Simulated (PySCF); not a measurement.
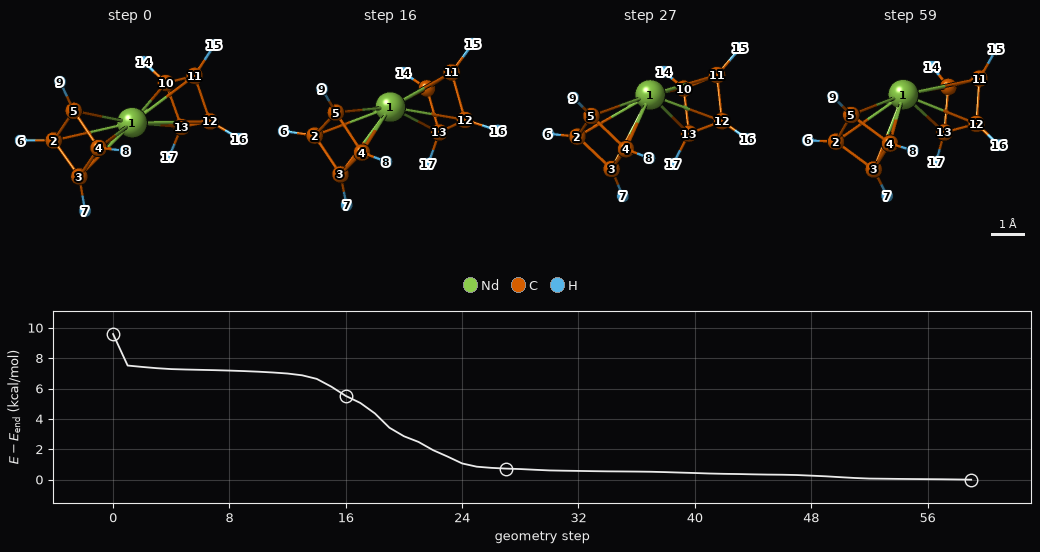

Frames of a relaxation of C8H8Nd (charge −1), marked on the history of the run. A ball-and-stick model, seen from a free direction.

The start is a saddle point found before, displaced along its imaginary mode.

Computed with RKS TPSS, Nd lcecp-1-SVP with ECP49, C def2-SVP, H def2-SVP; non-relativistic Hamiltonian with scalar-relativistic core potentials; density fitting (PySCF). 

Question: What happens along the run?

Answer: The relaxation stopped without meeting its thresholds, so the last structure isn't shown to be converged. The atom that moves furthest after the best rigid fit is H7 (1.08 Å). By element the largest moves are H 1.08 Å, Nd 0.91 Å, C 0.71 Å. Among the contacts that change: Nd1–C13 2.727 → 2.541 Å, Nd1–C4 2.702 → 2.564 Å, Nd1–C11 2.588 → 2.697 Å, Nd1–C12 2.645 → 2.551 Å. Among the angles between lasting bonds that change: Nd1–C11–H15 139.6° → 113.4°, Nd1–C13–H17 104.7° → 129.3°, Nd1–C2–H6 135.1° → 114.4°. After 59 geometry steps the energy has fallen by 9.59 kcal/mol. Largest force component: 1.2 eV/Å at the start, 0.089 eV/Å at the end. From step 0 to 16: Nd and H atoms move most (0.51 Å), energy −4.08 kcal/mol. From step 16 to 27: H7 moves most (0.65 Å), energy −4.79 kcal/mol. From step 27 to 59: H15 moves most (0.40 Å), energy −0.73 kcal/mol.

```tsv
step	E − E(0), kcal/mol	largest force component, eV/Å
0	0.00	1.1928
1	-2.07	0.1452
2	-2.17	0.1183
3	-2.25	0.0936
4	-2.31	0.0736
5	-2.34	0.0655
6	-2.36	0.0450
7	-2.38	0.0379
8	-2.41	0.0537
9	-2.44	0.0543
10	-2.48	0.0763
13	-2.72	0.2029
15	-3.46	0.4876
18	-5.23	0.2701
20	-6.73	0.3135
23	-8.07	0.2052
25	-8.74	0.2628
28	-8.89	0.1226
31	-9.00	0.0774
33	-9.03	0.0508
36	-9.06	0.0252
38	-9.09	0.0585
41	-9.19	0.1012
44	-9.24	0.0743
46	-9.27	0.0403
49	-9.37	0.2286
51	-9.48	0.0967
54	-9.54	0.0562
56	-9.56	0.0441
59	-9.59	0.0892
```

Limits of the set-up: the basis has no diffuse functions, which an anion needs.

Cost: the PySCF run behind this (17 atoms in its input) lasted 15 min of wall time on 4 threads of Arm Neoverse V1. The host was shared with other jobs.
